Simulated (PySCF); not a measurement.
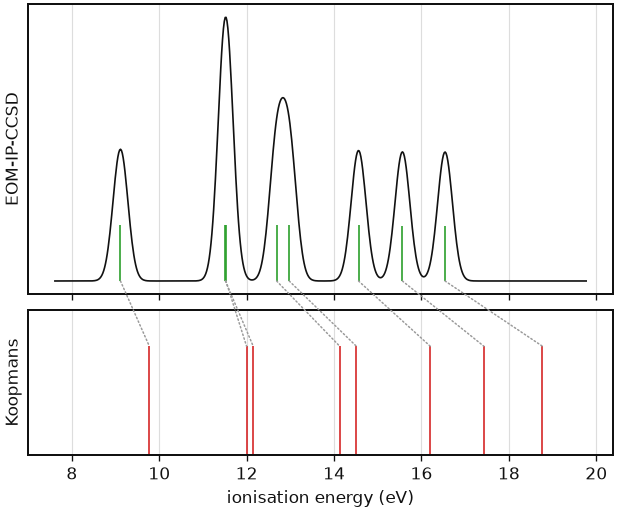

Valence photoelectron lines of C₃H₅FS, SMILES FC[C@H]1CS1: vertical EOM-IP-CCSD/aug-cc-pVDZ (frozen core, PySCF 2.14.0, at a PBE0-D3(BJ)/def2-SVP geometry (no frequency check); 8 lines, one for each of the 8 highest orbitals, so a line of a deeper orbital can be missing among them) above, Hartree-Fock orbital energies with the sign turned below, non-relativistic; dotted lines join each line to its leading orbital. Stick heights are one-hole weights (summed over degenerate lines), not cross-sections; Gaussian width 0.40 eV.

Question: Do correlation and relaxation change the order of the lines?

Answer: Only among lines under 0.15 eV apart or orbitals under 0.1 eV apart: the order is HOMO, HOMO−2, HOMO−1, HOMO−3, HOMO−4, HOMO−5, HOMO−6, HOMO−7.

Question: List the lines.

Answer:
| hole | EOM-IP-CCSD (eV) | Koopmans (eV) | one-hole weight |
| --- | --- | --- | --- |
| HOMO | 9.11 | 9.77 | 0.96 |
| HOMO-2 | 11.51 | 12.15 | 0.96 |
| HOMO-1 | 11.52 | 12.00 | 0.96 |
| HOMO-3 | 12.69 | 14.13 | 0.95 |
| HOMO-4 | 12.97 | 14.51 | 0.95 |
| HOMO-5 | 14.56 | 16.20 | 0.95 |
| HOMO-6 | 15.56 | 17.43 | 0.94 |
| HOMO-7 | 16.54 | 18.77 | 0.94 |

Note: small basis, so the lines can lie some tenths of an eV too low; one conformer of a flexible molecule.

The PySCF run behind this (10 atoms in its input) took 6.7 min (wall time) on one thread of Arm Neoverse V1, with a peak memory of 2.9 GiB. The host was shared with other jobs, which can slow a run.
